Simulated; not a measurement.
# C2H2F4 (norflurane) at RPA@PBE/cc-pVDZ

What is the vertical singlet–triplet gap of C2H2F4 (norflurane) at RPA@PBE/cc-pVDZ? 

The calculation is run with an electronic-structure code.

46 further runs of the same task are left out: 1 that didn't finish, 45 set aside as unsound or not needed.

### 1 The structure to begin with

C2H2F4 has 8 atoms, charge 0, and is taken as a singlet. As SMILES, `FCC(F)(F)F`. The coordinates come from a PBE0-D4/def2-TZVP relaxation.

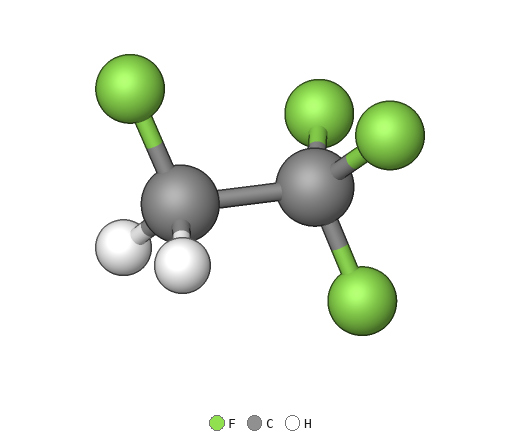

The structure, seen from a chosen angle (fluorine green, carbon grey, hydrogen white).

### 2 A single-point energy at RPA@PBE/cc-pVDZ

The input, input.yaml:

```yaml
crystal:
  periodic: [false, false, false]
  atoms:
    - {symbol: F, position_ang: [-0.224600, -1.506500, 0.915200]}
    - {symbol: C, position_ang: [-0.211200, -0.737800, -0.211700]}
    - {symbol: C, position_ang: [0.211200, 0.674300, 0.135500]}
    - {symbol: F, position_ang: [1.434400, 0.711300, 0.662400]}
    - {symbol: F, position_ang: [0.217100, 1.411800, -0.982100]}
    - {symbol: F, position_ang: [-0.624600, 1.243600, 1.002900]}
    - {symbol: H, position_ang: [0.502000, -1.148600, -0.930100]}
    - {symbol: H, position_ang: [-1.212300, -0.705100, -0.647900]}
basis:
  gaussian: {orbitals: cc-pVDZ}
hamiltonian: {xc: pbe}
accuracy: high
correlation: {method: rpa, frozen_orbitals: {C: 1, F: 1, H: 0}}
```

Command:

```
$ dft run input.yaml --threads 1 --pin off --max-ram 3480MiB --events-out events.jsonl --progress --plain --runs-dir runs
```

What it wrote:

```text
Warning: RAYON_NUM_THREADS=1 ignored (pool sized by the plan → 1); use --threads N
Functional definition: PBE
  name "PBE"
  parameter kappa = 0.804
  parameter beta = 0.06672455060314922
  exchange = pbe_x(kappa = kappa, mu = beta*pi^2/3)
  correlation = pbe_c(beta = beta)
2143 factors; integrals over basis functions are off by at most 2.6e-9 eV
mean field evaluation 1: about -12958.5398 eV, gradient 4.2e1 eV
mean field evaluation 2: about -12958.5308 eV, gradient 4.2e1 eV
mean field evaluation 4: about -12961.5343 eV, gradient 8.2e0 eV
mean field evaluation 8: about -12961.6596 eV, gradient 2.4e-1 eV
mean field evaluation 16: about -12961.6597 eV, gradient 1.3e-5 eV
mean field -12961.65969225 eV, -476.3322079616 hartree, gradient 2.1e-8 eV, S^2 0.000000; 0 other end points of the search recorded, 0 dependent functions left out
6 core orbitals not correlated: weight in the atoms' cores, before any rotation towards them, 1.000 or more for the frozen orbitals, at most 0.000 for the correlated occupied ones
reference -12915.26503503 eV, -474.6272357562 hartree; 19, 19 occupied and 69, 69 virtual orbitals, 2143 factors
Total energy: -12955.71386840 eV, -476.1137029654 hartree
```

Wall time 13 s (1 thread of Arm Neoverse V1, shared host); peak memory 0.34 GiB.

### 3 The triplet

The input, molecule.yaml:

```yaml
crystal:
  periodic: [false, false, false]
  atoms:
    - {symbol: F, position_ang: [-0.224600, -1.506500, 0.915200]}
    - {symbol: C, position_ang: [-0.211200, -0.737800, -0.211700]}
    - {symbol: C, position_ang: [0.211200, 0.674300, 0.135500]}
    - {symbol: F, position_ang: [1.434400, 0.711300, 0.662400]}
    - {symbol: F, position_ang: [0.217100, 1.411800, -0.982100]}
    - {symbol: F, position_ang: [-0.624600, 1.243600, 1.002900]}
    - {symbol: H, position_ang: [0.502000, -1.148600, -0.930100]}
    - {symbol: H, position_ang: [-1.212300, -0.705100, -0.647900]}
basis:
  gaussian:
    orbitals: cc-pVDZ
total_charge: 0
magnetization:
  spin_polarized: true
  initial_magnetization: 2
hamiltonian:
  xc: {name: PBE}
correlation:
  method: rpa
  frozen_orbitals: {C: 1, F: 1, H: 0}
accuracy: high
```

Command:

```
$ dft run molecule.yaml --threads 1 --pin off --max-ram 3480MiB --events-out events.jsonl --progress --plain --runs-dir runs
```

What it wrote:

```text
Warning: RAYON_NUM_THREADS=1 ignored (pool sized by the plan → 1); use --threads N
Functional definition: PBE
  name "PBE"
  parameter kappa = 0.804
  parameter beta = 0.06672455060314922
  exchange = pbe_x(kappa = kappa, mu = beta*pi^2/3)
  correlation = pbe_c(beta = beta)
2143 factors; integrals over basis functions are off by at most 2.6e-9 eV
mean field evaluation 1: about -12948.8358 eV, gradient 3.1e1 eV
mean field evaluation 2: about -12948.8271 eV, gradient 3.1e1 eV
mean field evaluation 4: about -12950.9238 eV, gradient 1.9e1 eV
mean field evaluation 8: about -12952.9038 eV, gradient 9.7e-1 eV
mean field evaluation 16: about -12952.9063 eV, gradient 1.2e-3 eV
mean field evaluation 32: about -12951.2020 eV, gradient 1.0e1 eV
mean field evaluation 64: about -12951.8834 eV, gradient 1.7e0 eV
mean field evaluation 96: about -12946.7144 eV, gradient 3.4e1 eV
mean field -12952.90632145 eV, -476.0105275180 hartree, gradient 9.7e-8 eV, S^2 2.001285; 8 other end points of the search recorded, 0 dependent functions left out
6 core orbitals not correlated: weight in the atoms' cores, before any rotation towards them, 1.000 or more for the frozen orbitals, at most 0.000 for the correlated occupied ones
reference -12903.45370154 eV, -474.1931772565 hartree; 20, 18 occupied and 68, 70 virtual orbitals, 2143 factors
Total energy: -12945.90361095 eV, -475.7531826536 hartree
```

Wall time 47 s (1 thread of Arm Neoverse V1, shared host); peak memory 0.48 GiB.

### 4 Summary of results

At RPA@PBE/cc-pVDZ, 6 core orbitals frozen:

```
                                        quantity          value
                           singlet: total energy  -476.11370 Eh
       singlet: RPA correlation energy (valence)    -1486.5 mEh
                           triplet: total energy  -475.75318 Eh
       triplet: RPA correlation energy (valence)    -1560.0 mEh
      triplet: ⟨S²⟩ of the reference determinant          2.001
vertical energy of the triplet above the singlet       9.810 eV
```

In words: At this shape the triplet lies 9.81 eV (947 kJ/mol) above the singlet.
